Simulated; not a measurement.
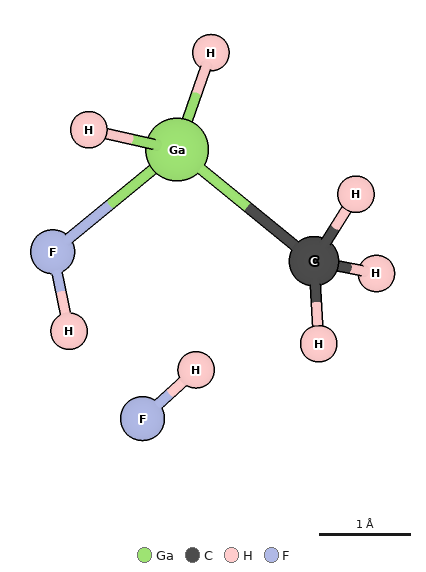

Starting structure of CH7F2Ga (started from a transition state, displaced along its imaginary mode). A ball-and-stick model, seen at a tilt.

The calculation used RKS PBE0-D4/def2-TZVP.

The input:
```yaml
crystal:
  periodic: [false, false, false]
  atoms:
    - {symbol: Ga, position_ang: [-1.100269, -0.015650, -0.462371]}
    - {symbol: C, position_ang: [0.832362, 0.167860, -0.879369]}
    - {symbol: H, position_ang: [-1.726576, -1.265636, -1.199422]}
    - {symbol: H, position_ang: [-1.847032, 1.309955, -0.115703]}
    - {symbol: H, position_ang: [-0.360184, -0.491050, 1.890941]}
    - {symbol: F, position_ang: [-1.163708, -0.860329, 1.533470]}
    - {symbol: H, position_ang: [0.906992, 0.230537, 0.918686]}
    - {symbol: F, position_ang: [0.931796, 0.167187, 1.750017]}
    - {symbol: H, position_ang: [0.587634, 0.647077, -1.828766]}
    - {symbol: H, position_ang: [1.346790, -0.761045, -1.139401]}
    - {symbol: H, position_ang: [1.592196, 0.871294, -0.467981]}
basis:
  gaussian: {orbitals: def2-TZVP}
hamiltonian: {xc: pbe0, dispersion: d4}
relax: {f_tol: 0.005, max_steps: 200}
```

Command:
```bash
dft run in.yaml --threads 8 --pin off --events-out ev --progress --plain --max-ram 19148MiB
```

> Predict the outcome.

Over 21 accepted moves (23 points after the start) the energy falls by 65.6 kJ/mol. The largest force component goes from 9.5 to 0.00089 eV/Å. The line search rejected the trial steps at points 4, 11 of the run, counted from 0. The forces were under the threshold at step 19 (counted from 0), but the run went on from there. The atom that moves furthest after the best rigid fit is H7 (0.66 Å). Largest moves by element: H 0.66 Å, F 0.63 Å, Ga 0.27 Å, C 0.20 Å. Near-neighbour distances that change, for instance: H7–F8 0.834 → 0.940 Å, Ga1–F6 2.168 → 2.247 Å, C2–H11 1.114 → 1.098 Å, Ga1–C2 1.986 → 2.002 Å. Bond angles that change, for instance: Ga1–C2–H9 90.3° → 108.6°, Ga1–C2–H11 130.1° → 113.2°, Ga1–F6–H5 99.8° → 110.2°. Among other motions, groups turn about Ga1–F6 by about 30°. The run took 35 s on 8 threads of Arm Neoverse V2, with other jobs on the host.

Final geometry:

```xyz
11

Ga   -1.2814    0.0204   -0.6638
C     0.6867    0.2982   -0.8997
H    -1.8736   -1.3562   -1.1278
H    -2.1701    1.2991   -0.4741
H    -0.2559   -0.4743    1.8109
F    -1.1582   -0.5029    1.5179
H     1.4943   -0.0717    0.9693
F     1.3286   -0.3103    1.8631
H     0.8784    0.5758   -1.9407
H     1.2735   -0.6164   -0.7435
H     1.0777    1.1385   -0.3115
```

After the run, drawn alike:

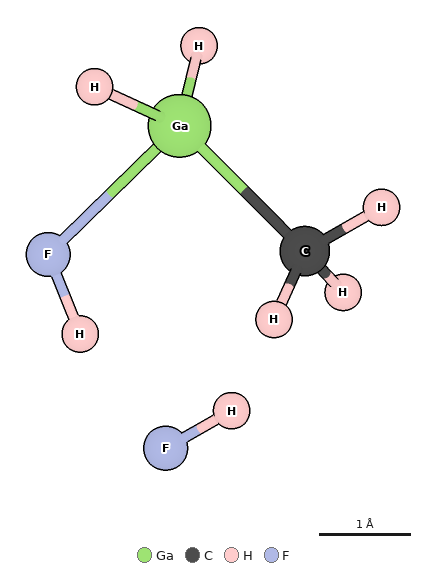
